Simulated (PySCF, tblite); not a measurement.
**C₇H₁₂P₂: infrared bands, NMR shifts, electronic excitations and core binding energies in gas and solvents**

Aim: compute the infrared bands, NMR shifts, electronic excitations and core binding energies of C₇H₁₂P₂ (`C#CP(/C=C\P)CCC`), and see what a dielectric continuum does where one was used.

The runs use tblite 0.8.0 and PySCF 2.14.0, with density-fitted response routines of our own; the level of theory stands in each step. All values are computed, except where a source is named. Atoms count from 0, in the outputs and in this text.

## (1) Starting geometry

21 atoms, charge 0, multiplicity 1; geometry from: force field or distance geometry start.

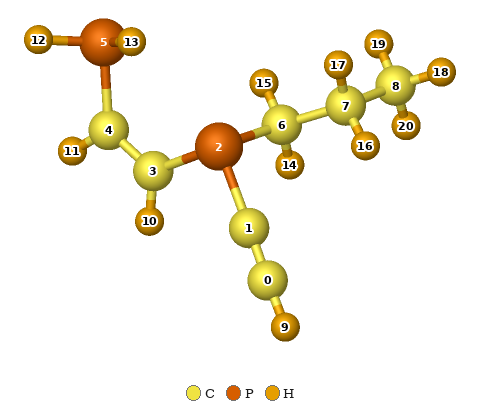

As it starts; carbon yellow, phosphorus orange, hydrogen amber, atoms numbered.

## (2) Relaxing the molecule with GFN2-xTB

What the job is given:

```
{"job": {"kind": "relax", "xc": "GFN2-xTB", "basis": "xTB"}, "charge": 0, "multiplicity": 1}
C      0.764000     3.331800    -0.566600
C      0.847000     2.219300    -0.155200
P      1.010900     0.501200     0.506500
C      1.878200    -0.264500    -0.941300
C      2.407600    -1.504900    -0.937600
P      2.378700    -2.702800     0.458800
C     -0.718600    -0.095700     0.157900
C     -1.723000     0.457100     1.172700
C     -3.122300    -0.085400     0.897000
H      0.667700     4.329000    -0.930500
H      1.983500     0.316600    -1.842700
H      2.897500    -1.826600    -1.859300
H      3.767300    -2.963800     0.543800
H      2.344300    -1.769600     1.522800
H     -1.021300     0.180500    -0.855900
H     -0.721800    -1.192200     0.230100
H     -1.755600     1.551200     1.131300
H     -1.438500     0.172900     2.189800
H     -3.836800     0.324700     1.631400
H     -3.145800    -1.172700     0.974300
H     -3.471900     0.210800    -0.099700
```

On the command line:

```bash
$ OMP_NUM_THREADS=1 python probes_run.py task.json out
```

One launch serves the whole session: the jobs run in the order shown.

Log:

```text
step      E/eV     max force
  0    -707.88824    2.841
  1    -707.84192    5.592
  2    -707.97952    0.705
  3    -708.00449    0.537
  4    -708.03129    0.838
  5    -708.04876    0.493
  6    -708.05904    0.359
  7    -708.06584    0.298
  8    -708.06918    0.180
  9    -708.07253    0.162
 10    -708.07596    0.197
 11    -708.07867    0.160
 12    -708.08034    0.090
 13    -708.08163    0.097
 14    -708.08320    0.141
 15    -708.08494    0.142
 16    -708.08642    0.092
 17    -708.08766    0.105
 18    -708.08898    0.115
 19    -708.09047    0.138
 20    -708.09193    0.107
 21    -708.09305    0.077
 22    -708.09381    0.056
 23    -708.09441    0.070
 24    -708.09497    0.056
 25    -708.09545    0.047
 26    -708.09586    0.042
 27    -708.09623    0.065
 28    -708.09661    0.070
 29    -708.09696    0.049
 30    -708.09726    0.048
 31    -708.09755    0.059
 32    -708.09790    0.063
 33    -708.09843    0.088
 34    -708.09915    0.091
 35    -708.09993    0.078
 36    -708.10058    0.052
 37    -708.10110    0.056
 38    -708.10160    0.065
 39    -708.10214    0.064
 40    -708.10271    0.070
 41    -708.10324    0.050
 42    -708.10376    0.054
 43    -708.10434    0.059
 44    -708.10489    0.058
 45    -708.10530    0.053
 46    -708.10555    0.034
 47    -708.10576    0.040
 48    -708.10599    0.047
 49    -708.10627    0.051
 50    -708.10654    0.051
 51    -708.10679    0.055
 52    -708.10701    0.057
 53    -708.10725    0.053
 54    -708.10754    0.046
 55    -708.10785    0.047
 56    -708.10815    0.044
 57    -708.10841    0.045
 58    -708.10869    0.047
 59    -708.10898    0.045
 60    -708.10927    0.041
 61    -708.10952    0.041
 62    -708.10978    0.042
 63    -708.11011    0.047
 64    -708.11055    0.064
 65    -708.11099    0.050
 66    -708.11130    0.059
 67    -708.11151    0.041
 68    -708.11169    0.042
 69    -708.11193    0.040
 70    -708.11213    0.033
 71    -708.11233    0.027
 72    -708.11247    0.025
 73    -708.11260    0.027
 74    -708.11270    0.032
 75    -708.11282    0.028
 76    -708.11296    0.028
 77    -708.11310    0.026
 78    -708.11322    0.022
 79    -708.11332    0.022
 80    -708.11340    0.024
 81    -708.11348    0.021
 82    -708.11356    0.025
 83    -708.11364    0.032
 84    -708.11373    0.029
 85    -708.11382    0.022
 86    -708.11389    0.016
 87    -708.11394    0.014
 88    -708.11399    0.016
 89    -708.11404    0.020
 90    -708.11411    0.021
 91    -708.11417    0.020
 92    -708.11426    0.025
 93    -708.11436    0.028
 94    -708.11452    0.041
 95    -708.11471    0.043
 96    -708.11490    0.034
 97    -708.11507    0.030
 98    -708.11522    0.029
 99    -708.11539    0.040
100    -708.11555    0.038
101    -708.11567    0.021
102    -708.11573    0.015
103    -708.11576    0.013
104    -708.11579    0.013
105    -708.11583    0.023
106    -708.11588    0.021
107    -708.11596    0.020
108    -708.11601    0.013
109    -708.11603    0.010
110    -708.11604    0.009
```

The steps of the relaxation: (not every step is listed) (the energy doesn't fall at every step)

| step | energy from step 0 (eV) | largest force (eV/Å) |
| --- | --- | --- |
| 0 | 0.0000 | 2.8408 |
| 1 | 0.0463 | 5.5920 |
| 2 | -0.0913 | 0.7052 |
| 3 | -0.1163 | 0.5366 |
| 4 | -0.1431 | 0.8382 |
| 5 | -0.1605 | 0.4930 |
| 6 | -0.1708 | 0.3591 |
| 7 | -0.1776 | 0.2983 |
| 8 | -0.1809 | 0.1798 |
| 17 | -0.1994 | 0.1052 |
| 26 | -0.2076 | 0.0422 |
| 35 | -0.2117 | 0.0781 |
| 44 | -0.2166 | 0.0575 |
| 53 | -0.2190 | 0.0526 |
| 62 | -0.2215 | 0.0421 |
| 71 | -0.2241 | 0.0271 |
| 80 | -0.2252 | 0.0236 |
| 89 | -0.2258 | 0.0201 |
| 98 | -0.2270 | 0.0295 |
| 105 | -0.2276 | 0.0233 |
| 106 | -0.2276 | 0.0207 |
| 107 | -0.2277 | 0.0203 |
| 108 | -0.2278 | 0.0130 |
| 109 | -0.2278 | 0.0100 |
| 110 | -0.2278 | 0.0094 |

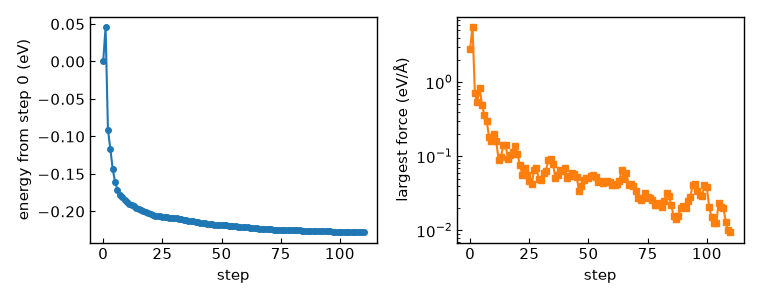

Energy and force, step by step.

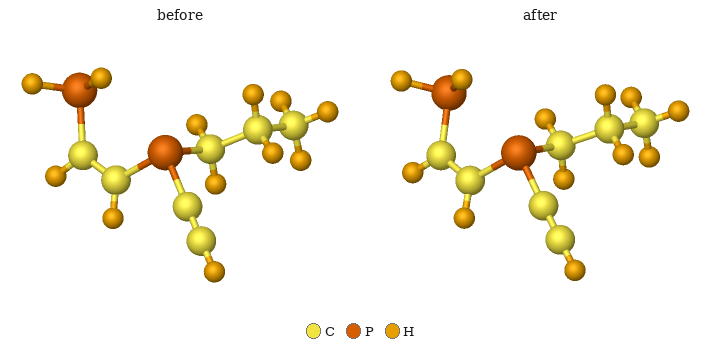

The geometry before (left) and after (right).

Distances of close pairs at the start and the end, largest changes first:

| bond | before (Å) | after (Å) | change (Å) |
| --- | --- | --- | --- |
| C1–P2 | 1.848 | 1.767 | -0.081 |
| P2–C3 | 1.853 | 1.821 | -0.032 |
| C4–P5 | 1.840 | 1.812 | -0.028 |
| P5–H13 | 1.416 | 1.394 | -0.022 |
| P5–H12 | 1.415 | 1.395 | -0.021 |
| C3–C4 | 1.349 | 1.331 | -0.018 |
| C8–H18 | 1.104 | 1.088 | -0.016 |
| C0–H9 | 1.066 | 1.051 | -0.015 |

The final coordinates are the input of the step that follows.

## (3) Harmonic vibrations with GFN2-xTB

What the job is given:

```
{"job": {"kind": "ir", "xc": "GFN2-xTB", "basis": "xTB"}, "charge": 0, "multiplicity": 1}
C      0.621107     3.310360    -0.589824
C      0.786299     2.185003    -0.198981
P      1.095377     0.600609     0.520417
C      1.960645    -0.129840    -0.905686
C      2.348924    -1.402758    -0.917775
P      1.945983    -2.598882     0.382468
C     -0.590692    -0.142914     0.207598
C     -1.627758     0.448341     1.155160
C     -3.013357    -0.132005     0.899742
H      0.456354     4.275457    -0.973001
H      2.210075     0.538630    -1.721302
H      2.847883    -1.824176    -1.784177
H      3.229094    -3.140136     0.455751
H      2.162750    -1.728149     1.449311
H     -0.872759     0.032213    -0.835049
H     -0.503381    -1.223790     0.364443
H     -1.654837     1.533908     1.024431
H     -1.330220     0.247137     2.187550
H     -3.738931     0.295948     1.587705
H     -3.004855    -1.211542     1.035595
H     -3.336623     0.083529    -0.116819
```

Log:

```text
mode    cm-1     km/mol
  1      44.2      0.38
  2      59.8      0.19
  3      74.2      0.01
  4      87.1      0.18
  5     105.6      0.78
  6     130.3      1.16
  7     154.8      1.47
  8     191.2      5.61
  9     233.3      1.22
 10     234.5      0.26
 11     306.4      0.32
 12     326.7      0.42
 13     364.9      3.23
 14     391.1      1.28
 15     472.5      3.72
 16     641.2     14.35
 17     657.6     13.64
 18     660.8     13.41
 19     673.6      9.23
 20     692.8      8.53
 21     744.6     29.42
 22     755.9      6.08
 23     764.5     22.00
 24     855.7      0.34
 25     859.9     10.71
 26     868.6      6.31
 27     880.8      0.20
 28     945.6      2.46
 29    1015.8      6.03
 30    1081.5      2.67
 31    1105.7     18.92
 32    1113.0     11.22
 33    1130.9      5.83
 34    1211.4      4.53
 35    1213.0      0.35
 36    1254.6     19.46
 37    1269.2      0.01
 38    1338.6      0.26
 39    1415.1      1.52
 40    1435.2      0.29
 41    1490.8      0.02
 42    1502.4      3.51
 43    1504.2      1.98
 44    1600.0      2.44
 45    2193.4      2.33
 46    2252.4     77.51
 47    2321.2    204.75
 48    2921.0     29.00
 49    2935.5     10.19
 50    2957.5     36.20
 51    2972.3     25.82
 52    3004.2     14.33
 53    3021.5     21.08
 54    3028.4     44.76
 55    3031.8     37.49
 56    3037.3     33.03
 57    3364.4      0.18
```

Hardware: 1 thread of AMD EPYC 7R43, shared host.

Which atoms move in the most intense modes:

| cm⁻¹ | km/mol | atoms |
| --- | --- | --- |
| 745 | 29.4 | C6 39 %, P2 23 %, H15 10 % |
| 2252 | 77.5 | H13 55 %, H12 42 % |
| 2321 | 204.8 | H12 55 %, H13 42 % |
| 2921 | 29.0 | H15 83 % |
| 2958 | 36.2 | H16 62 %, H17 26 % |
| 3028 | 44.8 | H20 72 %, H19 16 % |
| 3032 | 37.5 | H19 61 %, H18 21 % |
| 3037 | 33.0 | H18 70 %, H19 16 %, H20 11 % |

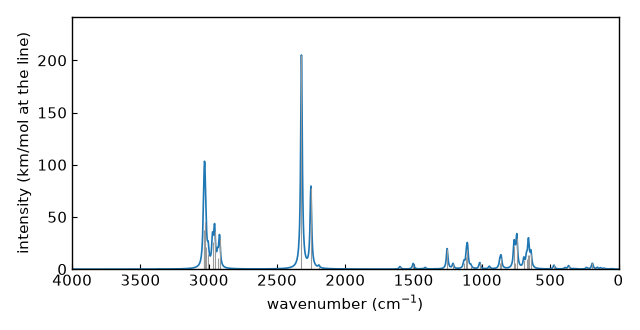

The infrared spectrum from these modes, unscaled. Lines are broadened to a width of 14 cm⁻¹ (Lorentzian).

## (4) Optimising the geometry at PBE0-D3(BJ)/def2-SVP

What the job is given:

```
{"job": {"xc": "PBE0", "basis": "def2-SVP", "d3": "d3bj", "grid": 1, "shake": 0.01, "kind": "geom"}, "charge": 0, "multiplicity": 1}
C      0.641520     3.284800    -0.585640
C      0.780620     2.180480    -0.201140
P      1.075180     0.598290     0.511760
C      1.993870    -0.127580    -0.909210
C      2.346110    -1.409440    -0.928330
P      1.942070    -2.594060     0.380080
C     -0.581110    -0.144910     0.207840
C     -1.612300     0.453790     1.150110
C     -3.015190    -0.126600     0.919090
H      0.453660     4.273020    -0.962980
H      2.201210     0.535710    -1.712480
H      2.853690    -1.823260    -1.777480
H      3.200810    -3.129920     0.446150
H      2.146060    -1.725380     1.456320
H     -0.877210     0.021450    -0.834790
H     -0.503910    -1.209730     0.371920
H     -1.652900     1.545020     1.022380
H     -1.339480     0.252980     2.193380
H     -3.741080     0.288120     1.590000
H     -3.029790    -1.204640     1.040510
H     -3.353010     0.084140    -0.126460
```

Log:

```text
step   0  E = -955.57343727  max force = 0.082197
step   1  E = -955.58357817  max force = 0.007363
step   2  E = -955.58377225  max force = 0.003135
step   3  E = -955.58394614  max force = 0.007097
step   4  E = -955.58418221  max force = 0.000701
step   5  E = -955.58420542  max force = 0.000890
step   6  E = -955.58423004  max force = 0.000391
step   7  E = -955.58424919  max force = 0.000262
step   8  E = -955.58425682  max force = 0.000229
optimisation converged
```

Run time: 2.6 min. Hardware: 1 thread of AMD EPYC 7R43, shared host; peak memory 0.87 GiB.

Along the way:

| step | energy from step 0 (eV) | largest force component (eV/Å) |
| --- | --- | --- |
| 0 | 0.0000 | 4.2267 |
| 1 | -0.2759 | 0.3786 |
| 2 | -0.2812 | 0.1612 |
| 3 | -0.2860 | 0.3649 |
| 4 | -0.2924 | 0.0360 |
| 5 | -0.2930 | 0.0458 |
| 6 | -0.2937 | 0.0201 |
| 7 | -0.2942 | 0.0135 |
| 8 | -0.2944 | 0.0118 |

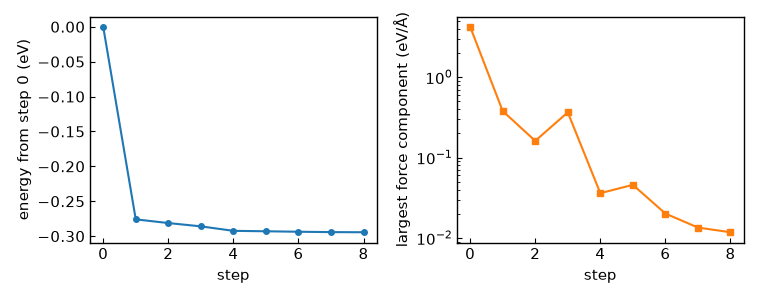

Energy and force, step by step.

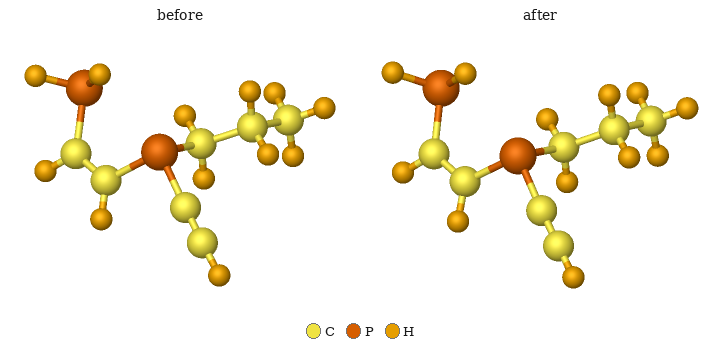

Before and after, at one scale.

Distances of close pairs at the start and the end, largest changes first:

| bond | before (Å) | after (Å) | change (Å) |
| --- | --- | --- | --- |
| P5–H12 | 1.370 | 1.429 | +0.059 |
| C0–C1 | 1.178 | 1.217 | +0.039 |
| P5–H13 | 1.398 | 1.432 | +0.034 |
| C3–H10 | 1.062 | 1.096 | +0.034 |
| C8–H18 | 1.072 | 1.101 | +0.029 |
| C4–H11 | 1.072 | 1.097 | +0.025 |
| C6–H15 | 1.080 | 1.105 | +0.024 |
| P2–C6 | 1.841 | 1.865 | +0.024 |

The next job starts from the end point, and lists it.

| at the end point | value |
| --- | --- |
| point group (found at 0.08 Å tolerance) | C1 |
| rotational constants (GHz, main isotopes) | 1.278, 0.748, 0.506 |
| dipole moment (D) | 0.83 |

## (5) Nuclear shieldings: PBE0/pcSseg-1

What the job is given:

```
{"job": {"kind": "nmr", "xc": "PBE0", "basis": "pcSseg-1"}, "charge": 0, "multiplicity": 1}
C      1.203596     3.470659    -0.516900
C      1.305227     2.307301    -0.175825
P      1.493108     0.670788     0.473650
C      2.369465    -0.125838    -0.915403
C      2.756496    -1.411749    -0.904153
P      2.354080    -2.657194     0.364947
C     -0.237409     0.017607     0.235428
C     -1.229383     0.624727     1.217835
C     -2.633830     0.064946     1.052847
H      1.110424     4.495205    -0.828692
H      2.618527     0.503294    -1.777477
H      3.282365    -1.806391    -1.782756
H      3.689500    -3.103930     0.607003
H      2.312094    -1.763332     1.482721
H     -0.552648     0.181650    -0.807414
H     -0.166364    -1.074617     0.383796
H     -1.246579     1.719831     1.083095
H     -0.873705     0.451561     2.248184
H     -3.331826     0.514269     1.775574
H     -2.650432    -1.026091     1.206012
H     -3.026198     0.262541     0.042620
```

Level: GIAO PBE0/pcSseg-1 NMR shielding, non-relativistic, gas phase.

Log:

```text
coarse grid: 18296 points
cycle   1  E = -955.7932732253  dE =  8.102e-01  |g| = 4.709e-01  |ddm| = 4.271e+00
cycle   2  E = -955.7844743819  dE =  8.799e-03  |g| = 5.036e-01  |ddm| = 1.007e+00
cycle   3  E = -955.8503901850  dE = -6.592e-02  |g| = 8.885e-02  |ddm| = 5.219e-01
cycle   4  E = -955.8514635128  dE = -1.073e-03  |g| = 6.145e-02  |ddm| = 1.141e-01
cycle   5  E = -955.8523889884  dE = -9.255e-04  |g| = 1.299e-02  |ddm| = 5.775e-02
cycle   6  E = -955.8524347225  dE = -4.573e-05  |g| = 2.694e-03  |ddm| = 1.728e-02
cycle   7  E = -955.8524364594  dE = -1.737e-06  |g| = 9.890e-04  |ddm| = 4.020e-03
final grid: 166776 points
cycle   8  E = -955.9097365429  dE = -3.448e-05  |g| = 8.814e-03  |ddm| = 3.953e-02
cycle   9  E = -955.9097276891  dE =  8.854e-06  |g| = 1.061e-02  |ddm| = 1.801e-02
cycle  10  E = -955.9097572479  dE = -2.956e-05  |g| = 6.490e-04  |ddm| = 1.025e-02
cycle  11  E = -955.9097573312  dE = -8.329e-08  |g| = 3.727e-04  |ddm| = 1.010e-03
cycle  12  E = -955.9097573620  dE = -3.079e-08  |g| = 1.453e-04  |ddm| = 3.545e-04
cycle  13  E = -955.9097573672  dE = -5.202e-09  |g| = 4.122e-05  |ddm| = 1.638e-04
cycle  14  E = -955.9097573676  dE = -4.065e-10  |g| = 1.385e-05  |ddm| = 5.103e-05
converged SCF energy = -955.9097573676

GIAO shielding tensors (ppm)
atom      isotropic    diamagn.    paramagn.     s11        s22        s33       span
  0 C       83.203     261.724    -178.521      3.222     18.120    228.266    225.044
  1 C       97.037     268.379    -171.342     -7.764      2.763    296.112    303.876
  2 P      386.080     965.999    -579.919    318.418    417.555    422.268    103.850
  3 C       37.095     260.409    -223.313    -70.538     40.128    141.695    212.233
  4 C       42.216     259.831    -217.616    -73.620     38.146    162.121    235.740
  5 P      480.874     965.819    -484.945    393.469    486.801    562.352    168.884
  6 C      152.577     254.142    -101.565    126.755    159.728    171.247     44.492
  7 C      162.394     247.837     -85.443    151.435    163.191    172.557     21.122
  8 C      166.694     245.062     -78.368    154.787    159.088    186.206     31.419
  9 H       28.458      33.510      -5.052     23.739     23.909     37.726     13.988
 10 H       24.310      30.369      -6.058     21.712     23.402     27.817      6.105
 11 H       24.771      28.597      -3.825     22.395     25.173     26.747      4.352
 12 H       27.567      27.473       0.094     22.883     24.811     35.006     12.123
 13 H       26.818      28.251      -1.434     22.077     28.117     30.259      8.182
 14 H       29.736      34.423      -4.686     25.433     30.237     33.539      8.107
 15 H       30.026      34.444      -4.418     23.892     31.106     35.081     11.188
 16 H       29.781      31.781      -2.000     23.724     31.184     34.435     10.711
 17 H       29.998      30.794      -0.796     24.938     30.163     34.893      9.955
 18 H       29.954      26.835       3.120     25.251     26.992     37.620     12.368
 19 H       30.317      29.016       1.301     25.886     28.874     36.192     10.306
 20 H       30.333      29.478       0.855     26.023     28.577     36.399     10.376
```

It took 40 s on 1 thread of AMD EPYC 7R43, shared host; peak memory 1.1 GiB.

Shifts follow as δ = σ(reference) − σ, with reference shieldings (ppm) from runs at the same level and on the same kind of geometry: 1H TMS 31.27, 13C TMS 184.4, 31P H3PO4 310.1. The references are single molecules in the gas phase, so shifts against H2O, NH3, PH3, H3PO4 or CFCl3 are not on the usual liquid scales and can be off by tens of ppm. Atoms listed in one row are averaged.

| atoms | environment | σ (ppm) | δ (ppm) | δ scaled to CDCl3 |
| --- | --- | --- | --- | --- |
| C3 | alkene CH | 37.1 | 147.3 | 142.5 |
| C4 | alkene CH | 42.2 | 142.2 | 137.6 |
| C0 | terminal alkyne carbon | 83.2 | 101.2 | 97.8 |
| C1 | alkyne carbon | 97.0 | 87.4 | 84.3 |
| C6 | sp3 CH2 bonded to P | 152.6 | 31.8 | 30.4 |
| C7 | sp3 CH2 | 162.4 | 22.0 | 20.9 |
| C8 | methyl carbon | 166.7 | 17.7 | 16.7 |
| H10 | hydrogen on an alkene CH | 24.31 | 6.96 | 6.81 |
| H11 | hydrogen on an alkene CH | 24.77 | 6.50 | 6.37 |
| H12, H13 | hydrogen on a phosphorus bonded to C | 27.19 | 4.07 | – |
| H9 | hydrogen on a terminal alkyne carbon | 28.46 | 2.81 | 2.88 |
| H14, H15 | hydrogen on an sp3 CH2 bonded to P | 29.88 | 1.39 | 1.53 |
| H16, H17 | hydrogen on an sp3 CH2 | 29.89 | 1.38 | 1.52 |
| H18, H19, H20 | hydrogen on a methyl carbon | 30.20 | 1.07 | 1.23 |
| P2 | phosphorus bonded to 3 C | 386.1 | -75.9 | – |
| P5 | phosphorus bonded to C, 2 H | 480.9 | -170.7 | – |

The scaled column applies a straight-line fit of computed shieldings to shifts measured in CDCl3 (root-mean-square error 0.21 ppm for H, 2.0 ppm for C).

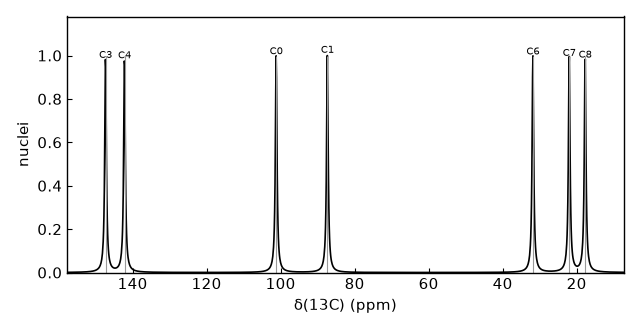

13C lines at the computed shifts, without couplings. Lines are broadened to a width of 0.52 ppm (Lorentzian).

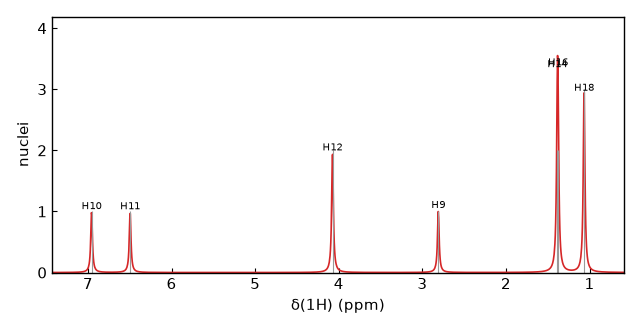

1H lines at the computed shifts, without couplings. Lines are broadened to a width of 0.02 ppm (Lorentzian).

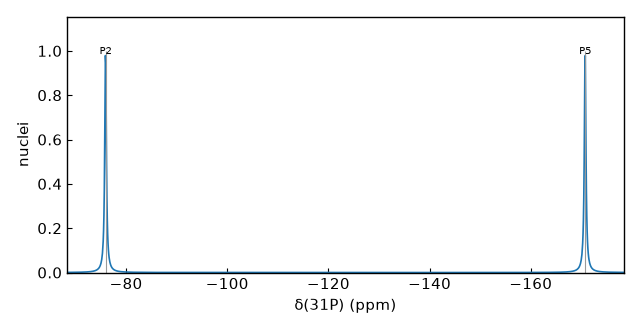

31P lines at the computed shifts, without couplings. Lines are broadened to a width of 0.38 ppm (Lorentzian).

Charges from the same density, by scheme (e):

| atoms | Mulliken | IAO | Hirshfeld | ESP fit |
| --- | --- | --- | --- | --- |
| C0 | -0.37 | -0.21 | -0.10 | -0.57 |
| C1 | -0.08 | -0.27 | -0.11 | 0.30 |
| P2 | 0.55 | 0.56 | 0.19 | -0.34 |
| C3 | -0.35 | -0.35 | -0.10 | 0.04 |
| C4 | -0.35 | -0.33 | -0.10 | -0.28 |
| P5 | 0.10 | 0.20 | 0.08 | -0.22 |
| C6 | -0.42 | -0.42 | -0.11 | -0.08 |
| C7 | -0.27 | -0.24 | -0.07 | 0.20 |
| C8 | -0.27 | -0.41 | -0.11 | -0.41 |

ESP fit charges:

C0 -0.57; C1 0.30; P2 -0.34; C3 0.04; C4 -0.28; P5 -0.22; C6 -0.08; C7 0.20; C8 -0.41; H9 0.35; H10 0.07; H11 0.20; H12 0.12; H13 0.14; H14 0.05; H15 0.11; H16 0.00; H17 0.02; H18 0.10; H19 0.09; H20 0.10

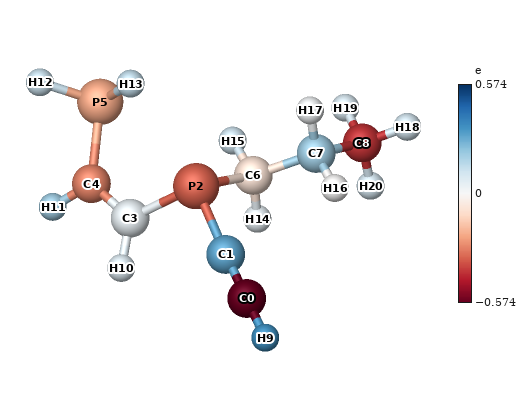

ESP fit charges, as colours on the atoms.

Mayer bond orders: C0–C1 2.59, C1–P2 0.93, P2–C3 0.95, C3–C4 1.88, C4–P5 0.99, P2–C6 0.98, C6–C7 1.01, C7–C8 1.06.

(Part 1 of 3 ends here.)
